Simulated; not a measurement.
```xyz
8

N     0.8291   -0.1841    1.3658
C     0.2716   -0.4480    0.1670
C    -0.0484    0.4878   -0.7555
C    -0.5524    0.6644   -1.9305
O    -0.9869    0.9771   -2.9778
H     1.0352    0.7750    1.6233
H     1.0490   -0.9229    2.0205
H     0.0965   -1.5243    0.0049
```

The calculation used RKS B3LYP/def2-SVP.

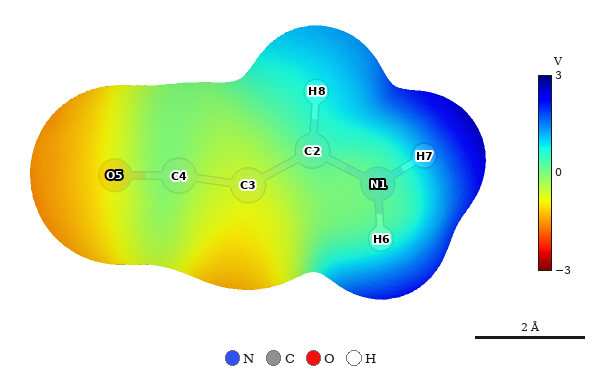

C$_{3}$H$_{3}$NO (SMILES NC=C=C=O). The molecular electrostatic potential painted on the density surface at 0.002 e/bohr³, seen at a tilt; red is negative and blue positive.

> Where is the surface potential most negative and most positive?

The most negative region (about −1.6 V, or −37 kcal/mol for a unit charge) lies over O5, the most positive (about +2.6 V, or +60 kcal/mol for a unit charge) over H7. O5 is a likely acceptor of a hydrogen bond.

The B3LYP/def2-SVP relaxation behind this (8 atoms in its input) took 67 s (wall time) on one thread of Arm Neoverse V1. The host was shared, and the program was a development build.
